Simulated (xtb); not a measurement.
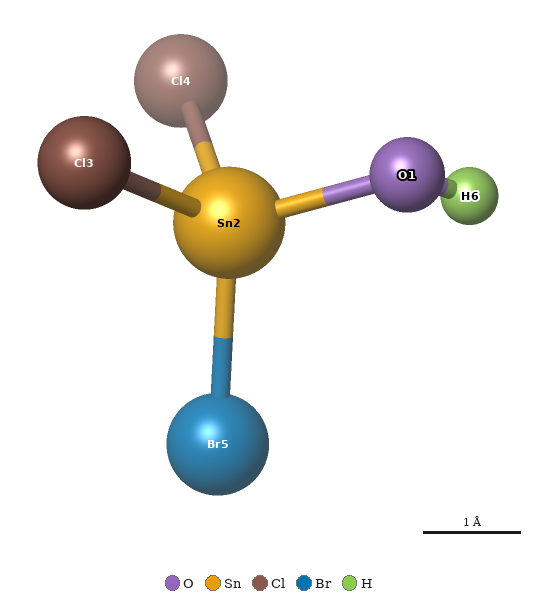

Figure 1. The structure as given in the input (ball-and-stick view, seen on its broad side; atoms are numbered from 1 in the order of the input). Sticks mark near contacts. Bond lengths as drawn: Br–Sn 2.38 Å, Cl–Sn 2.34 to 2.43 Å, H–O 0.92 Å and O–Sn 2.04 Å.

# Geometry relaxation, with input and output: SnHBrCl2O (part 1 of 3)

System: SnHBrCl2O, SMILES [OH][Sn]([Cl])([Cl])[Br].
Method: GFN2-xTB (xtb 6.7.1).

### The input (input.xyz)
```
6

O     -0.66041000     0.43971000     1.46605000
Sn     0.30657000    -0.14612000    -0.23099000
Cl     2.02693000    -1.56324000     0.49656000
Cl    -1.20239000    -1.57259000    -1.49957000
Br     1.05943000     1.71671000    -1.50069000
H     -1.35635000     1.00538000     1.25008000
```

Launched with:
```bash
xtb input.xyz --uhf 0 --gfn 2 --opt tight --parallel 1 > input.out 2> xtb.err
```

### Output
```
* xtb version 6.7.1
   ID    Z sym.   atoms
    1    8 O      1
    2   50 Sn     2
    3   17 Cl     3, 4
    4   35 Br     5
    5    1 H      6

           -------------------------------------------------
          |                Calculation Setup                |
           -------------------------------------------------

          program call               : xtb input.xyz --uhf 0 --gfn 2 --opt tight --parallel 1
          coordinate file            : input.xyz
          omp threads                :                     1

           -------------------------------------------------
          |                 G F N 2 - x T B                 |
           -------------------------------------------------

      * Hamiltonian:
        H0-scaling (s, p, d)           1.850000    2.230000    2.230000
        zeta-weighting                 0.500000
      * Dispersion:
        s8                             2.700000
        a1                             0.520000
        a2                             5.000000
        s9                             5.000000
      * Repulsion:
        kExp                           1.500000    1.000000
        rExp                           1.000000
      * Coulomb:
        alpha                          2.000000
        third order                    shell-resolved
        anisotropic                    true
        a3                             3.000000
        a5                             4.000000
        cn-shift                       1.200000
        cn-exp                         4.000000
        max-rad                        5.000000

          ...................................................
          :                      SETUP                      :
          :.................................................:
          :  # basis functions                  45          :
          :  # atomic orbitals                  41          :
          :  # shells                           15          :
          :  # electrons                        32          :
          :  max. iterations                   250          :
          :  Hamiltonian                  GFN2-xTB          :
          :  restarted?                      false          :
          :  GBSA solvation                  false          :
          :  PC potential                    false          :
          :  electronic temp.          300.0000000     K    :
          :  accuracy                    1.0000000          :
          :  -> integral cutoff          0.2500000E+02      :
          :  -> integral neglect         0.1000000E-07      :
          :  -> SCF convergence          0.1000000E-05 Eh   :
          :  -> wf. convergence          0.1000000E-03 e    :
          :  Broyden damping             0.4000000          :
          :  net charge                          0          :
          :  unpaired electrons                  0          :
          ...................................................

 iter      E             dE          RMSdq      gap      omega  full diag
   1    -17.3713447 -0.173713E+02  0.180E+01    2.18       0.0  T
   2    -15.4587252  0.191262E+01  0.264E+01    6.70       1.0  T
   3    -19.7281643 -0.426944E+01  0.865E+00    2.47       1.0  T
   4    -19.9617077 -0.233543E+00  0.372E+00    2.34       1.0  T
   5    -19.8579958  0.103712E+00  0.500E+00    2.17       1.0  T
   6    -20.0050270 -0.147031E+00  0.205E+00    2.19       1.0  T
   7    -20.0029630  0.206400E-02  0.140E+00    2.23       1.0  T
   8    -20.0060235 -0.306046E-02  0.103E+00    2.22       1.0  T
   9    -20.0103916 -0.436811E-02  0.368E-01    2.20       1.0  T
  10    -20.0104246 -0.329641E-04  0.285E-01    2.19       1.0  T
  11    -20.0107334 -0.308853E-03  0.112E-01    2.20       1.0  T
  12    -20.0107978 -0.644127E-04  0.375E-02    2.20       1.1  T
  13    -20.0107930  0.481004E-05  0.472E-02    2.20       1.0  T
  14    -20.0108021 -0.910275E-05  0.110E-02    2.20       3.7  T
  15    -20.0108024 -0.270258E-06  0.577E-03    2.20       7.1  T
  16    -20.0108025 -0.763357E-07  0.233E-03    2.20      17.5  T
  17    -20.0108025 -0.133956E-07  0.129E-03    2.20      31.6  T
  18    -20.0108025 -0.222596E-08  0.577E-04    2.20      70.7  T
  19    -20.0108025  0.150578E-09  0.420E-04    2.20      97.2  T

   *** convergence criteria satisfied after 19 iterations ***

         #    Occupation            Energy/Eh            Energy/eV
      -------------------------------------------------------------
         1        2.0000           -1.0811288             -29.4190
       ...           ...                  ...                  ...
        10        2.0000           -0.4849022             -13.1949
        11        2.0000           -0.4722174             -12.8497
        12        2.0000           -0.4710826             -12.8188
        13        2.0000           -0.4673119             -12.7162
        14        2.0000           -0.4664649             -12.6932
        15        2.0000           -0.4607823             -12.5385
        16        2.0000           -0.4595281             -12.5044 (HOMO)
        17                         -0.3785533             -10.3010 (LUMO)
        18                         -0.1449329              -3.9438
        19                         -0.1336583              -3.6370
        20                         -0.1038364              -2.8255
        21                         -0.0504528              -1.3729
       ...                                ...                  ...
        41                          1.1037795              30.0354
      -------------------------------------------------------------
                  HL-Gap            0.0809748 Eh            2.2034 eV
             Fermi-level           -0.4190407 Eh          -11.4027 eV

 SCC (total)                   0 d,  0 h,  0 min,  0.033 sec
 SCC setup                      ...        0 min,  0.000 sec (  0.712%)
 Dispersion                     ...        0 min,  0.000 sec (  0.170%)
 classical contributions        ...        0 min,  0.000 sec (  0.078%)
 integral evaluation            ...        0 min,  0.004 sec ( 12.216%)
 iterations                     ...        0 min,  0.021 sec ( 63.406%)
 molecular gradient             ...        0 min,  0.007 sec ( 22.484%)
 printout                       ...        0 min,  0.000 sec (  0.768%)

         :::::::::::::::::::::::::::::::::::::::::::::::::::::
         ::                     SUMMARY                     ::
         :::::::::::::::::::::::::::::::::::::::::::::::::::::
         :: total energy             -19.978971921964 Eh    ::
         :: gradient norm              0.082492674708 Eh/a0 ::
         :: HOMO-LUMO gap              2.203437052608 eV    ::
         ::.................................................::
         :: SCC energy               -20.010793063838 Eh    ::
         :: -> isotropic ES            0.007994055244 Eh    ::
         :: -> anisotropic ES         -0.003110954545 Eh    ::
         :: -> anisotropic XC         -0.012717614777 Eh    ::
         :: -> dispersion             -0.006515905106 Eh    ::
         :: repulsion energy           0.031821141874 Eh    ::
         :: add. restraining           0.000000000000 Eh    ::
         :: total charge              -0.000000000000 e     ::
         :::::::::::::::::::::::::::::::::::::::::::::::::::::

      -----------------------------------------------------------
     |                   =====================                   |
     |                        A N C O P T                        |
     |                   =====================                   |
     |               Approximate Normal Coordinate               |
     |                Rational Function Optimizer                |
      -----------------------------------------------------------
      -----------------------------------------------------------
     |                   =====================                   |
     |                        A N C O P T                        |
     |                   =====================                   |
     |               Approximate Normal Coordinate               |
     |                Rational Function Optimizer                |
      -----------------------------------------------------------

          ...................................................
          :                      SETUP                      :
          :.................................................:
          :   optimization level             tight          :
          :   max. optcycles                   200          :
          :   ANC micro-cycles                  20          :
          :   degrees of freedom                12          :
          :.................................................:
          :   RF solver                   davidson          :
          :   write xtbopt.log                true          :
          :   linear?                        false          :
          :   energy convergence         0.1000000E-05 Eh   :
          :   grad. convergence          0.8000000E-03 Eh/α :
          :   maxmium RF displ.          1.0000000          :
          :   Hlow (freq-cutoff)         0.1000000E-01      :
          :   Hmax (freq-cutoff)         5.0000000          :
          :   S6 in model hess.         20.0000000          :
          ...................................................

generating ANC from exact Hessian ...
Using Lindh-Hessian (1995)
 Shifting diagonal of input Hessian by    9.3334558889675706E-003
 Lowest  eigenvalues of input Hessian
    0.000000    0.000000    0.000000    0.000000    0.000000    0.000000
    0.010000    0.010063    0.010545    0.010755    0.011102    0.011435
    0.044900    0.061107    0.087198    0.113077    0.341756    1.398094
 Highest eigenvalues
    0.044900    0.061107    0.087198    0.113077    0.341756    1.398094

........................................................................
.............................. CYCLE    1 ..............................
........................................................................

 iter      E             dE          RMSdq      gap      omega  full diag
   1    -20.0108025 -0.200108E+02  0.176E-04    2.20       0.0  T
   2    -20.0108025 -0.426326E-11  0.845E-05    2.20     482.9  T
   3    -20.0108025  0.285993E-11  0.459E-05    2.20     889.1  T
     SCC iter.                  ...        0 min,  0.005 sec
     gradient                   ...        0 min,  0.006 sec
 * total energy  :   -19.9789719 Eh     change       -0.6418972E-09 Eh
   gradient norm :     0.0824928 Eh/α   predicted     0.0000000E+00 (-100.00%)
   displ. norm   :     0.4883527 α      lambda       -0.3134501E-01
   maximum displ.:     0.3760260 α      in ANC's #9, #10, #6, ...

........................................................................
.............................. CYCLE    2 ..............................
........................................................................

 iter      E             dE          RMSdq      gap      omega  full diag
   1    -19.9891301 -0.199891E+02  0.517E+00    2.43       0.0  T
   2    -20.0001250 -0.109949E-01  0.255E+00    1.55       1.0  T
   3    -20.0026226 -0.249759E-02  0.145E+00    1.79       1.0  T
   4    -20.0011954  0.142727E-02  0.101E+00    1.70       1.0  T
   5    -20.0049865 -0.379116E-02  0.881E-01    1.73       1.0  T
   6    -20.0055657 -0.579162E-03  0.835E-01    1.74       1.0  T
   7    -20.0056839 -0.118261E-03  0.649E-01    1.77       1.0  T
   8    -20.0064962 -0.812297E-03  0.714E-02    1.72       1.0  T
   9    -20.0065024 -0.612655E-05  0.544E-02    1.72       1.0  T
  10    -20.0065056 -0.320358E-05  0.220E-02    1.72       1.9  T
  11    -20.0065061 -0.550511E-06  0.127E-02    1.72       3.2  T
  12    -20.0065062 -0.121435E-06  0.436E-03    1.72       9.4  T
  13    -20.0065063 -0.249347E-07  0.168E-03    1.72      24.3  T
  14    -20.0065063 -0.160040E-08  0.424E-04    1.72      96.3  T
  15    -20.0065063 -0.136907E-09  0.290E-04    1.72     141.0  T
     SCC iter.                  ...        0 min,  0.012 sec
     gradient                   ...        0 min,  0.006 sec
 * total energy  :   -19.9812843 Eh     change       -0.2312327E-02 Eh
   gradient norm :     0.0517529 Eh/α   predicted    -0.1941023E-01 ( 739.42%)
   displ. norm   :     0.2441140 α      lambda       -0.1082054E-01
   maximum displ.:     0.1780637 α      in ANC's #9, #6, #7, ...

........................................................................
.............................. CYCLE    3 ..............................
........................................................................

 iter      E             dE          RMSdq      gap      omega  full diag
   1    -20.0052951 -0.200053E+02  0.196E+00    1.65       0.0  T
   2    -20.0084057 -0.311056E-02  0.121E+00    1.96       1.0  T
   3    -20.0089335 -0.527854E-03  0.522E-01    1.86       1.0  T
   4    -20.0086672  0.266268E-03  0.316E-01    1.87       1.0  T
   5    -20.0086716 -0.439480E-05  0.392E-01    1.85       1.0  T
   6    -20.0090322 -0.360560E-03  0.246E-01    1.85       1.0  T
   7    -20.0090413 -0.908871E-05  0.157E-01    1.86       1.0  T
   8    -20.0091096 -0.683370E-04  0.396E-02    1.86       1.0  T
   9    -20.0091104 -0.794084E-06  0.163E-02    1.86       2.5  T
  10    -20.0091107 -0.262368E-06  0.105E-02    1.86       3.9  T
  11    -20.0091107 -0.397550E-07  0.901E-03    1.86       4.5  T
  12    -20.0091108 -0.123797E-06  0.165E-03    1.87      24.7  T
  13    -20.0091108 -0.629828E-08  0.586E-04    1.86      69.7  T
  14    -20.0091108 -0.255206E-09  0.196E-04    1.86     208.0  T
     SCC iter.                  ...        0 min,  0.012 sec
     gradient                   ...        0 min,  0.006 sec
 * total energy  :   -19.9865673 Eh     change       -0.5283047E-02 Eh
   gradient norm :     0.0192878 Eh/α   predicted    -0.5732679E-02 (   8.51%)
   displ. norm   :     0.2873855 α      lambda       -0.4937798E-02
   maximum displ.:     0.1474783 α      in ANC's #10, #8, #7, ...

........................................................................
.............................. CYCLE    4 ..............................
........................................................................

 iter      E             dE          RMSdq      gap      omega  full diag
   1    -20.0072587 -0.200073E+02  0.225E+00    2.33       0.0  T
   2    -20.0100495 -0.279085E-02  0.896E-01    2.57       1.0  T
   3    -20.0103285 -0.278953E-03  0.586E-01    2.52       1.0  T
   4    -20.0104082 -0.797507E-04  0.351E-01    2.52       1.0  T
   5    -20.0104257 -0.174890E-04  0.254E-01    2.52       1.0  T
   6    -20.0101582  0.267538E-03  0.341E-01    2.51       1.0  T
   7    -20.0104925 -0.334337E-03  0.868E-02    2.52       1.0  T
   8    -20.0105124 -0.198870E-04  0.465E-02    2.52       1.0  T
   9    -20.0105162 -0.382098E-05  0.206E-02    2.52       2.0  T
  10    -20.0105168 -0.630116E-06  0.886E-03    2.52       4.6  T
  11    -20.0105168 -0.303872E-08  0.650E-03    2.52       6.3  T
  12    -20.0105169 -0.584060E-07  0.960E-04    2.52      42.5  T
  13    -20.0105169 -0.797538E-09  0.520E-04    2.52      78.6  T
     SCC iter.                  ...        0 min,  0.010 sec
     gradient                   ...        0 min,  0.006 sec
 * total energy  :   -19.9862011 Eh     change        0.3661828E-03 Eh
   gradient norm :     0.0311800 Eh/α   predicted    -0.2672805E-02 (-829.91%)
   displ. norm   :     0.1389071 α      lambda       -0.3912991E-02
   maximum displ.:     0.1038363 α      in ANC's #10, #8, #9, ...
```

Timing: the xtb run behind this (6 atoms in its input) took 0.4 s on one thread of Intel Xeon at 2.5 GHz (Skylake/Cascade Lake). The host was shared, so the time is rough.
